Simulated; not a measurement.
# C₂H₃NOSi: geometry relaxation

The run: geometry relaxation of C₂H₃NOSi. Method and program: wB97X-V/def2-SVP, RKS.

Figures and captions count atoms from 1; the log counts them from 0 in places.

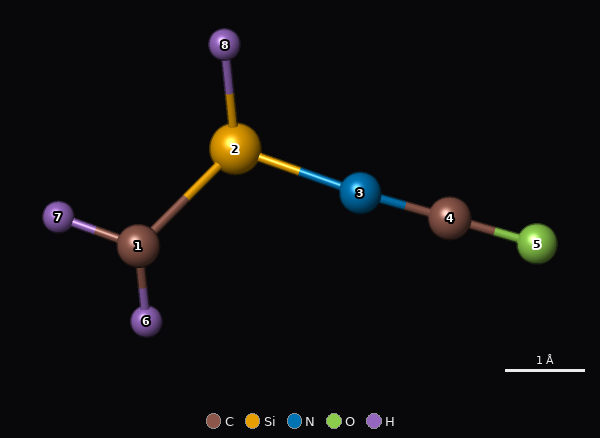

Figure 1. The input geometry (ball-and-stick view, seen on its broad side; atoms are numbered from 1 in the order of the input).

### The input
```yaml
crystal:
  periodic: [false, false, false]
  atoms:
    - {symbol: C, position_ang: [-0.230800, 0.936500, 1.233300]}
    - {symbol: Si, position_ang: [-0.019100, 0.717300, -0.606900]}
    - {symbol: N, position_ang: [0.147000, -0.951200, -0.966600]}
    - {symbol: C, position_ang: [-0.027700, -2.022300, -1.465700]}
    - {symbol: O, position_ang: [-0.174100, -3.081100, -1.930900]}
    - {symbol: H, position_ang: [-1.138100, 0.442600, 1.585600]}
    - {symbol: H, position_ang: [-0.298200, 1.998600, 1.479400]}
    - {symbol: H, position_ang: [1.204500, 1.402700, -1.110500]}
basis:
  gaussian:
    orbitals: def2-SVP
hamiltonian:
  xc: {name: wB97X-V}
relax: {}
```

Machine: 1 thread of Arm Neoverse V1, 24 GiB of memory available, shared host.

Command:
```bash
dft run job.yaml --threads 1 --pin off --max-ram 3480MiB --events-out events.jsonl --progress --plain --runs-dir runs
```

### Log
```
The last accepted step is kept in runs//last_step.txt (removed where the run ends without a failure and the disk answers)
Functional definition: wB97X-V
  name "wB97X-V"
  parameter omega = 0.3/bohr
  parameter cx = 0.167
  parameter cx1 = 0.603
  parameter cx2 = 1.194
  parameter css0 = 0.556
  parameter css1 = -0.257
  parameter cos0 = 1.219
  parameter cos1 = -1.850
  parameter b = 6.0
  parameter c = 0.01
  exchange = spin_sum(e_x_unif_sr(omega)*poly(b97_u_x, 1 - cx, cx1, cx2)) + cx*exact_x_sr(omega) + exact_x_lr(omega)
  correlation = spin_sum(e_c_pw_same_spin*poly(b97_u_same, css0, css1))
      + integral(e_c_pw_opposite_spin*poly(b97_u_opposite, cos0, cos1)) + vv10(b, c)
964 factors; integrals over basis functions are off by at most 3.6e-4 eV
302 factors; integrals over basis functions are off by at most 1.1e-6 eV
mean field evaluation 1: about -13518.6356 eV, gradient 5.4e1 eV
mean field evaluation 2: about -13516.1249 eV, gradient 6.3e1 eV
mean field evaluation 4: about -13525.7515 eV, gradient 4.7e0 eV
mean field evaluation 8: about -13525.8237 eV, gradient 2.4e-1 eV
mean field evaluation 16: about -13525.8240 eV, gradient 1.1e-4 eV
mean field -13525.82396757 eV, -497.0648626753 hartree, gradient 4.9e-5 eV, S^2 0.000000; 0 other end points of the search recorded, 0 dependent functions left out
the calculation of the forces begins
reference -13525.82396612 eV, -497.0648626222 hartree; 22, 22 occupied and 67, 67 virtual orbitals, 964 factors
relax step   1: F+E_penalty+E_count = -13525.82396757 eV  Δ(F+E_penalty+E_count) = +0.000e0 eV  max|allowed force component| = 3.788e0 eV/Å  Δτ_max = 0.0000 Å  (29 SCF iters, accepted)
these checks for a lower state are left out or cut short: starts, cluster_reference, orbital_swaps, neighbouring_geometries, increment
964 factors; integrals over basis functions are off by at most 3.5e-4 eV
302 factors; integrals over basis functions are off by at most 1.1e-6 eV
mean field -13526.45756158 eV, -497.0881468259 hartree, gradient 2.6e-5 eV, S^2 0.000000; 0 other end points of the search recorded, 0 dependent functions left out
[... from here on the field's lines of each further geometry are left out, up to the last ...]
relax step   2: F+E_penalty+E_count = -13526.45756158 eV  Δ(F+E_penalty+E_count) = -6.336e-1 eV  max|allowed force component| = 3.079e0 eV/Å  Δτ_max = 0.1970 Å  (34 SCF iters, accepted)
relax step   3: F+E_penalty+E_count = -13526.76738009 eV  Δ(F+E_penalty+E_count) = -3.098e-1 eV  max|allowed force component| = 2.857e0 eV/Å  Δτ_max = 0.2000 Å  (34 SCF iters, accepted)
relax step   4: F+E_penalty+E_count = -13526.91694882 eV  Δ(F+E_penalty+E_count) = -1.496e-1 eV  max|allowed force component| = 2.718e-1 eV/Å  Δτ_max = 0.1106 Å  (34 SCF iters, accepted)
relax step   5: F+E_penalty+E_count = -13526.92168435 eV  Δ(F+E_penalty+E_count) = -4.736e-3 eV  max|allowed force component| = 1.893e-1 eV/Å  Δτ_max = 0.0375 Å  (33 SCF iters, accepted)
relax step   6: F+E_penalty+E_count = -13526.92583999 eV  Δ(F+E_penalty+E_count) = -4.156e-3 eV  max|allowed force component| = 2.321e-1 eV/Å  Δτ_max = 0.1574 Å  (34 SCF iters, accepted)
relax step   7: F+E_penalty+E_count = -13526.93280275 eV  Δ(F+E_penalty+E_count) = -6.963e-3 eV  max|allowed force component| = 4.957e-1 eV/Å  Δτ_max = 0.0621 Å  (33 SCF iters, accepted)
relax step   8: F+E_penalty+E_count = -13526.93531225 eV  Δ(F+E_penalty+E_count) = -2.509e-3 eV  max|allowed force component| = 3.264e-2 eV/Å  Δτ_max = 0.0240 Å  (33 SCF iters, accepted)
relax step   9: F+E_penalty+E_count = -13526.93540011 eV  Δ(F+E_penalty+E_count) = -8.786e-5 eV  max|allowed force component| = 1.025e-2 eV/Å  Δτ_max = 0.0063 Å  (27 SCF iters, accepted)
relax step  10: F+E_penalty+E_count = -13526.93543341 eV  Δ(F+E_penalty+E_count) = -3.330e-5 eV  max|allowed force component| = 1.162e-2 eV/Å  Δτ_max = 0.0050 Å  (26 SCF iters, accepted)
relax step  11: F+E_penalty+E_count = -13526.93548178 eV  Δ(F+E_penalty+E_count) = -4.837e-5 eV  max|allowed force component| = 2.141e-2 eV/Å  Δτ_max = 0.0105 Å  (33 SCF iters, accepted)
relax step  12: F+E_penalty+E_count = -13526.92837147 eV  Δ(F+E_penalty+E_count) = +7.110e-3 eV  max|allowed force component| = 6.157e-1 eV/Å  Δτ_max = 0.0185 Å  (34 SCF iters, rejected (line search))
relax step  13: F+E_penalty+E_count = -13526.93554860 eV  Δ(F+E_penalty+E_count) = -6.682e-5 eV  max|allowed force component| = 5.100e-3 eV/Å  Δτ_max = 0.0093 Å  (33 SCF iters, accepted)
relax step  14: F+E_penalty+E_count = -13526.93557704 eV  Δ(F+E_penalty+E_count) = -2.844e-5 eV  max|allowed force component| = 1.059e-2 eV/Å  Δτ_max = 0.0160 Å  (32 SCF iters, accepted)
relax step  15: F+E_penalty+E_count = -13526.93557624 eV  Δ(F+E_penalty+E_count) = +8.064e-7 eV  max|allowed force component| = 4.256e-3 eV/Å  Δτ_max = 0.0019 Å  (23 SCF iters, rejected (line search))
the calculation of the forces begins
reference -13526.93557837 eV, -497.1057136190 hartree; 22, 22 occupied and 67, 67 virtual orbitals, 964 factors
relax step  16: F+E_penalty+E_count = -13526.93557982 eV  Δ(F+E_penalty+E_count) = -2.779e-6 eV  max|allowed force component| = 2.065e-3 eV/Å  Δτ_max = 0.0009 Å  (23 SCF iters, accepted)
964 factors; integrals over basis functions are off by at most 3.7e-4 eV
302 factors; integrals over basis functions are off by at most 1.4e-6 eV
mean field evaluation 128: about -13526.9356 eV, gradient 2.1e-3 eV
```

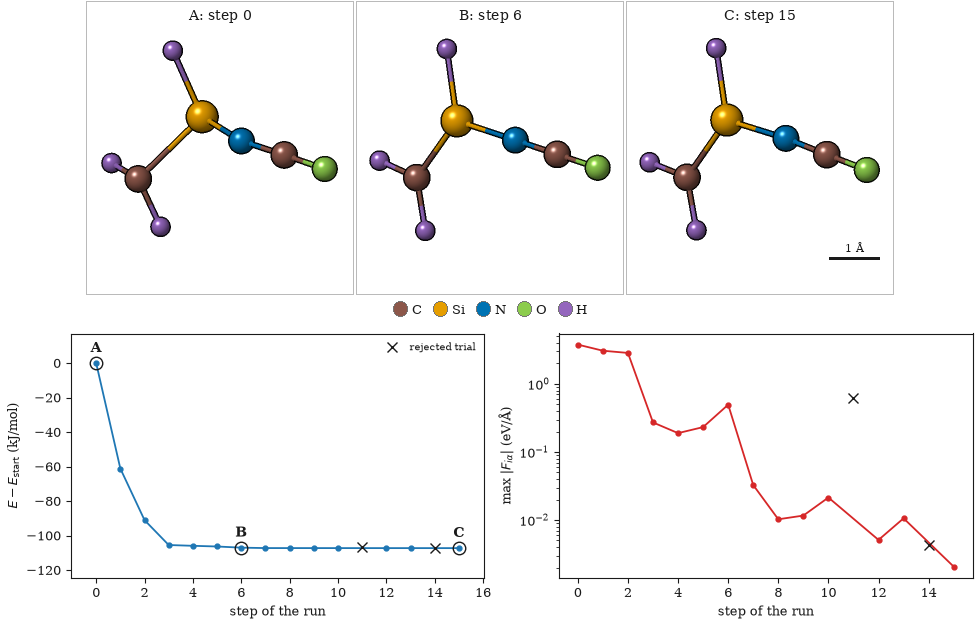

Figure 2. Frames of the relaxation (ball-and-stick view, seen at a tilt) above the curves, on which the letters mark them (the first geometry is step 0 here and step 1 in the log).

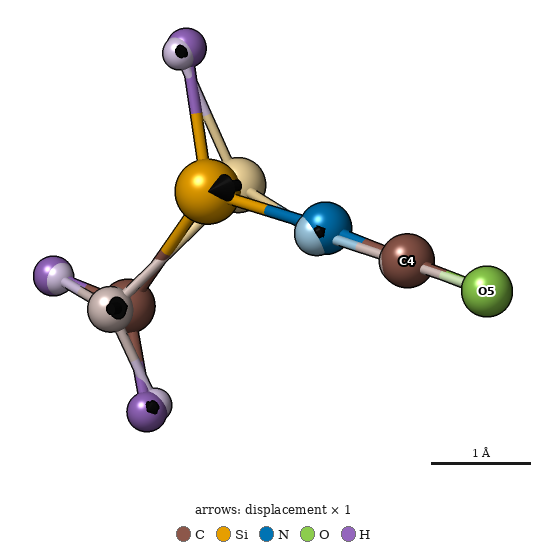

Figure 3. Start (faint) and end (solid) with the displacements as black arrows, at true length (ball-and-stick view, seen at a tilt). The two geometries are laid on each other by the best rigid fit. After 15 geometry steps the energy has fallen by 107.3 kJ/mol. Largest force component: 3.8 eV/Å at the start, 0.0021 eV/Å at the end. The line search rejected the trial steps at points 11, 14 (counted from 0) and went back. Si2 moves most after the best rigid fit: 0.41 Å. By element the largest moves are Si 0.41 Å, C 0.28 Å, H 0.13 Å, N 0.11 Å, O 0.05 Å. Among the contacts that change: C1–Si2 1.865 → 1.692 Å, Si2–H8 1.490 → 1.476 Å, N3–C4 1.195 → 1.201 Å, Si2–N3 1.715 → 1.709 Å. Among the angles that change: Si2–N3–C4 161.1° → 176.6°, C1–Si2–N3 109.4° → 123.9°, C1–Si2–H8 111.9° → 125.7°. (Atoms are counted from 1 in the order of the input.)

```
mean field -13526.93557982 eV, -497.1057136722 hartree, gradient 3.0e-5 eV, S^2 0.000000; 1 other end points of the search recorded, 0 dependent functions left out
the calculation of the forces begins
reference -13526.93557837 eV, -497.1057136190 hartree; 22, 22 occupied and 67, 67 virtual orbitals, 964 factors
Total energy: -13526.93557837 eV, -497.1057136190 hartree
Atom 0 at    -0.449731     1.053650     1.100023 Å, force    -0.000360    -0.000246     0.000531 eV/Å
Atom 1 at     0.284070     0.599429    -0.355759 Å, force     0.000362     0.000550    -0.000119 eV/Å
Atom 2 at     0.112919    -0.945117    -1.067037 Å, force     0.000070    -0.000566    -0.000182 eV/Å
Atom 3 at    -0.048837    -2.048859    -1.510736 Å, force    -0.000191    -0.001899    -0.000735 eV/Å
Atom 4 at    -0.199934    -3.119222    -1.950261 Å, force     0.000125     0.002065     0.000767 eV/Å
Atom 5 at    -1.086734     0.385328     1.687107 Å, force     0.000029    -0.000019    -0.000034 eV/Å
Atom 6 at    -0.298951     2.060951     1.501841 Å, force     0.000081     0.000170    -0.000269 eV/Å
Atom 7 at     1.150698     1.456938    -1.187479 Å, force    -0.000114    -0.000055     0.000042 eV/Å
Dipole moment:     0.127997     0.267691    -0.033205 e Å
```

### Trajectory as extended XYZ (Å, eV, eV/Å), 16 frames, from step=1 to step=16
```
8
Properties=species:S:1:pos:R:3:forces:R:3 step=1 energy=-13525.82397
C    -0.2308    0.9365    1.2333   -1.0264   0.5071  -3.7764
Si   -0.0191    0.7173   -0.6069    1.2406  -0.1036   3.7885
N     0.1470   -0.9512   -0.9666   -0.2706   0.5295  -0.3988
C    -0.0277   -2.0223   -1.4657   -0.0844  -0.5811  -0.2546
O    -0.1741   -3.0811   -1.9309   -0.0182  -0.2914  -0.1073
H    -1.1381    0.4426    1.5856    0.0393  -0.6220   0.7365
H    -0.2982    1.9986    1.4794    0.3356   0.4101   0.4942
H     1.2045    1.4027   -1.1105   -0.2160   0.1515  -0.4821
8
Properties=species:S:1:pos:R:3:forces:R:3 step=2 energy=-13526.45756
C    -0.3523    1.0524    1.1870   -0.6466  -1.0412  -2.2081
Si    0.1515    0.6656   -0.5229    0.0755   0.2764   3.0794
N     0.1902   -1.0025   -0.9729   -0.2272   0.2440  -0.3075
C    -0.0423   -2.0574   -1.5055    0.0484  -0.0716   0.0639
O    -0.2387   -3.1002   -1.9970    0.0321   0.2169   0.0788
H    -1.0900    0.3572    1.7232    1.0880   0.8091  -0.6970
H    -0.4061    2.1021    1.5283    0.1716  -0.2372  -0.0993
H     1.2513    1.4258   -1.2225   -0.5419  -0.1963   0.0897
8
Properties=species:S:1:pos:R:3:forces:R:3 step=3 energy=-13526.76738
C    -0.3940    1.0539    1.1042   -1.7085   0.6278   2.6266
Si    0.1916    0.5968   -0.3395    1.9885  -0.9216  -2.8574
N     0.1871   -1.0192   -0.9384   -0.2946   0.0565  -0.1923
C    -0.0393   -2.0513   -1.5191    0.1954   0.6272   0.5174
O    -0.2293   -3.0679   -2.0496   -0.0857  -0.3775  -0.2724
H    -1.0506    0.3968    1.6987    0.2367   0.2423   0.0147
H    -0.3343    2.1020    1.4166    0.0300  -0.0560   0.0935
H     1.1324    1.4319   -1.1552   -0.3618  -0.1987   0.0700
8
Properties=species:S:1:pos:R:3:forces:R:3 step=4 energy=-13526.91695
C    -0.4641    1.0811    1.0998    0.0711  -0.1546  -0.0516
Si    0.2974    0.5677   -0.3260    0.0993   0.0310  -0.0963
N     0.2181   -1.0450   -0.9209   -0.1079   0.2718  -0.0703
C    -0.0386   -2.0560   -1.5202    0.1132  -0.0195   0.1464
O    -0.2584   -3.0587   -2.0751   -0.0206   0.0499  -0.0243
H    -1.0535    0.3995    1.7248    0.0286   0.0994  -0.0118
H    -0.3522    2.1131    1.4520   -0.0491  -0.0519  -0.0303
H     1.1147    1.4413   -1.2168   -0.1347  -0.2260   0.1382
8
Properties=species:S:1:pos:R:3:forces:R:3 step=5 energy=-13526.92168
C    -0.4452    1.0717    1.1114   -0.0207   0.0293  -0.1165
Si    0.2988    0.5686   -0.3248    0.0512  -0.0283  -0.0236
N     0.2161   -1.0378   -0.9231   -0.0791   0.1893  -0.0562
C    -0.0401   -2.0489   -1.5207    0.1008  -0.0637   0.1211
O    -0.2609   -3.0508   -2.0761   -0.0260   0.0215  -0.0390
H    -1.0427    0.3989    1.7331   -0.0014   0.0084   0.0439
H    -0.3834    2.1185    1.4318    0.0322  -0.0773   0.0158
H     1.1210    1.4230   -1.2139   -0.0571  -0.0793   0.0545
8
Properties=species:S:1:pos:R:3:forces:R:3 step=6 energy=-13526.92584
C    -0.4556    1.0582    1.1111   -0.0473  -0.0385   0.0257
Si    0.2779    0.5684   -0.3344    0.0303   0.0523  -0.0169
N     0.1613   -0.9764   -1.0573    0.0343   0.1499   0.2321
C    -0.0255   -2.0634   -1.5272   -0.1980  -0.1049  -0.2140
O    -0.2204   -3.1057   -2.0141    0.0944  -0.0521   0.0754
H    -1.0852    0.4406    1.7571   -0.0022  -0.1079  -0.0612
H    -0.3136    2.0868    1.4569    0.0686   0.0565  -0.0388
H     1.1246    1.4347   -1.1745    0.0200   0.0446  -0.0024
8
Properties=species:S:1:pos:R:3:forces:R:3 step=7 energy=-13526.93280
C    -0.4538    1.0573    1.1084    0.0483   0.0583  -0.0466
Si    0.2749    0.5897   -0.3457   -0.0503  -0.0927   0.0369
N     0.1045   -0.9647   -1.0351   -0.0621  -0.3753  -0.2075
C    -0.0437   -2.0570   -1.5211    0.0965   0.4957   0.2126
O    -0.1779   -3.1132   -1.9956   -0.0287  -0.1036  -0.0370
H    -1.1006    0.4161    1.7142    0.0235  -0.0058  -0.0053
H    -0.2743    2.0713    1.4799   -0.0459   0.0177   0.0497
H     1.1343    1.4436   -1.1872    0.0186   0.0058  -0.0027
8
Properties=species:S:1:pos:R:3:forces:R:3 step=8 energy=-13526.93531
C    -0.4497    1.0648    1.1068   -0.0075  -0.0036   0.0117
Si    0.2752    0.5900   -0.3465    0.0100  -0.0144  -0.0283
N     0.0933   -0.9608   -1.0426   -0.0027   0.0326   0.0170
C    -0.0450   -2.0531   -1.5204    0.0057  -0.0168  -0.0011
O    -0.1746   -3.1140   -1.9888   -0.0064  -0.0016  -0.0003
H    -1.0881    0.4080    1.7054    0.0021  -0.0026  -0.0057
H    -0.2910    2.0757    1.4966    0.0032   0.0013  -0.0041
H     1.1434    1.4325   -1.1928   -0.0044   0.0049   0.0109
8
Properties=species:S:1:pos:R:3:forces:R:3 step=9 energy=-13526.93540
C    -0.4494    1.0628    1.1055   -0.0021   0.0028   0.0049
Si    0.2763    0.5911   -0.3486   -0.0028  -0.0069  -0.0007
N     0.0934   -0.9588   -1.0454    0.0062   0.0064   0.0005
C    -0.0454   -2.0532   -1.5187   -0.0037  -0.0087  -0.0081
O    -0.1773   -3.1153   -1.9841    0.0006   0.0103   0.0096
H    -1.0877    0.4052    1.7030   -0.0008  -0.0035  -0.0028
H    -0.2910    2.0735    1.4957    0.0015  -0.0006  -0.0005
H     1.1445    1.4379   -1.1897    0.0011   0.0002  -0.0029
8
Properties=species:S:1:pos:R:3:forces:R:3 step=10 energy=-13526.93543
C    -0.4494    1.0616    1.1048    0.0027   0.0062   0.0001
Si    0.2771    0.5923   -0.3497   -0.0048  -0.0012   0.0059
N     0.0944   -0.9566   -1.0481    0.0093  -0.0037  -0.0044
C    -0.0454   -2.0526   -1.5175   -0.0116  -0.0034  -0.0070
O    -0.1794   -3.1158   -1.9795    0.0047   0.0068   0.0082
H    -1.0883    0.4027    1.7003   -0.0010  -0.0033  -0.0006
H    -0.2908    2.0715    1.4970   -0.0010  -0.0020   0.0002
H     1.1453    1.4401   -1.1897    0.0018   0.0006  -0.0024
8
Properties=species:S:1:pos:R:3:forces:R:3 step=11 energy=-13526.93548
C    -0.4492    1.0593    1.1036    0.0051   0.0056  -0.0062
Si    0.2790    0.5946   -0.3517   -0.0057   0.0090   0.0118
N     0.0972   -0.9524   -1.0538    0.0112  -0.0214  -0.0128
C    -0.0461   -2.0513   -1.5154   -0.0172   0.0114   0.0028
O    -0.1841   -3.1171   -1.9702    0.0079   0.0000   0.0024
H    -1.0883    0.3973    1.6953   -0.0011  -0.0018   0.0022
H    -0.2923    2.0681    1.4995   -0.0015  -0.0029   0.0009
H     1.1472    1.4447   -1.1896    0.0013   0.0002  -0.0009
8
Properties=species:S:1:pos:R:3:forces:R:3 step=12 energy=-13526.92837 accepted=F
C    -0.4458    1.0773    1.1062   -0.2531  -0.6157   0.0266
Si    0.2709    0.5872   -0.3467    0.1453   0.1965  -0.0977
N     0.1064   -0.9542   -1.0644   -0.1076  -0.0240   0.0321
C    -0.0505   -2.0522   -1.5251    0.1031  -0.0067   0.0986
O    -0.1805   -3.1228   -1.9696   -0.0551   0.0112  -0.0464
H    -1.0846    0.3983    1.6928    0.1219   0.1871  -0.0857
H    -0.2957    2.0747    1.5104    0.0607   0.2639   0.0646
H     1.1432    1.4348   -1.1860   -0.0152  -0.0123   0.0080
8
Properties=species:S:1:pos:R:3:forces:R:3 step=13 energy=-13526.93555
C    -0.4495    1.0574    1.1023   -0.0024   0.0011   0.0043
Si    0.2807    0.5964   -0.3530    0.0032   0.0013  -0.0049
N     0.1038   -0.9500   -1.0585    0.0025  -0.0051  -0.0038
C    -0.0475   -2.0504   -1.5138   -0.0019   0.0039   0.0020
O    -0.1900   -3.1179   -1.9632    0.0001  -0.0009   0.0004
H    -1.0875    0.3929    1.6925    0.0000   0.0005   0.0007
H    -0.2950    2.0657    1.5002   -0.0007  -0.0004   0.0005
H     1.1484    1.4490   -1.1888   -0.0007  -0.0005   0.0009
8
Properties=species:S:1:pos:R:3:forces:R:3 step=14 energy=-13526.93558
C    -0.4497    1.0539    1.0999   -0.0028  -0.0019   0.0053
Si    0.2838    0.5994   -0.3558    0.0024   0.0026  -0.0023
N     0.1121   -0.9449   -1.0674   -0.0011  -0.0106  -0.0039
C    -0.0489   -2.0490   -1.5109    0.0000   0.0001   0.0005
O    -0.1993   -3.1196   -1.9502    0.0011   0.0097   0.0036
H    -1.0867    0.3856    1.6871   -0.0001  -0.0003  -0.0010
H    -0.2987    2.0609    1.5023    0.0011   0.0011  -0.0018
H     1.1508    1.4568   -1.1873   -0.0005  -0.0008  -0.0002
8
Properties=species:S:1:pos:R:3:forces:R:3 step=15 energy=-13526.93558 accepted=F
C    -0.4494    1.0531    1.1003   -0.0027  -0.0018  -0.0031
Si    0.2844    0.5997   -0.3557    0.0006  -0.0023  -0.0043
N     0.1136   -0.9445   -1.0679   -0.0005   0.0020   0.0018
C    -0.0491   -2.0486   -1.5105    0.0023  -0.0001   0.0010
O    -0.2006   -3.1192   -1.9489   -0.0015  -0.0017  -0.0014
H    -1.0869    0.3843    1.6864    0.0022   0.0032   0.0011
H    -0.2993    2.0607    1.5015   -0.0004   0.0000   0.0036
H     1.1509    1.4575   -1.1875    0.0000   0.0007   0.0013
8
Properties=species:S:1:pos:R:3:forces:R:3 step=16 energy=-13526.93558
C    -0.4497    1.0536    1.1000   -0.0004  -0.0002   0.0005
Si    0.2841    0.5994   -0.3558    0.0004   0.0006  -0.0001
N     0.1129   -0.9451   -1.0670    0.0001  -0.0006  -0.0002
C    -0.0488   -2.0489   -1.5107   -0.0002  -0.0019  -0.0007
O    -0.1999   -3.1192   -1.9503    0.0001   0.0021   0.0008
H    -1.0867    0.3853    1.6871    0.0000   0.0000   0.0000
H    -0.2990    2.0610    1.5018    0.0001   0.0002  -0.0003
H     1.1507    1.4569   -1.1875   -0.0001  -0.0001   0.0000
```

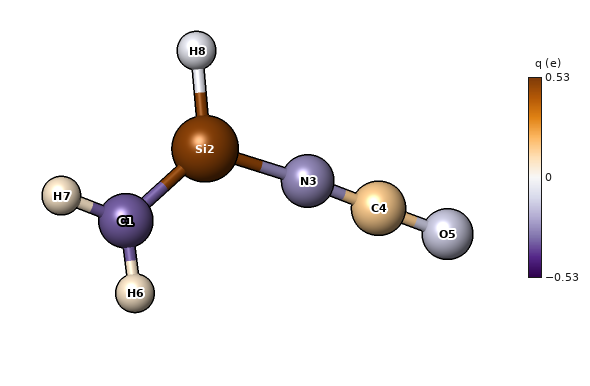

Figure 4. Mulliken charges, as the colour of each atom (ball-and-stick view, seen at a tilt; atoms are numbered from 1 in the order of the input). By element: C −0.34 to +0.15, Si +0.51, N −0.27, O −0.13 and H −0.06 to +0.07 e.

### Key numbers

```json
{"quantity": "outcome", "value": "converged"}
{"quantity": "total energy", "value": "−497.105714 hartree"}
{"quantity": "basis functions", "value": "89"}
{"quantity": "largest force", "value": "0.002 eV/Å"}
{"quantity": "SCF solution under orbital rotations", "value": "stable"}
{"quantity": "dipole moment", "value": "1.43 D"}
{"quantity": "wall time", "value": "3.1 min"}
{"quantity": "peak memory", "value": "0.25 GiB"}
```
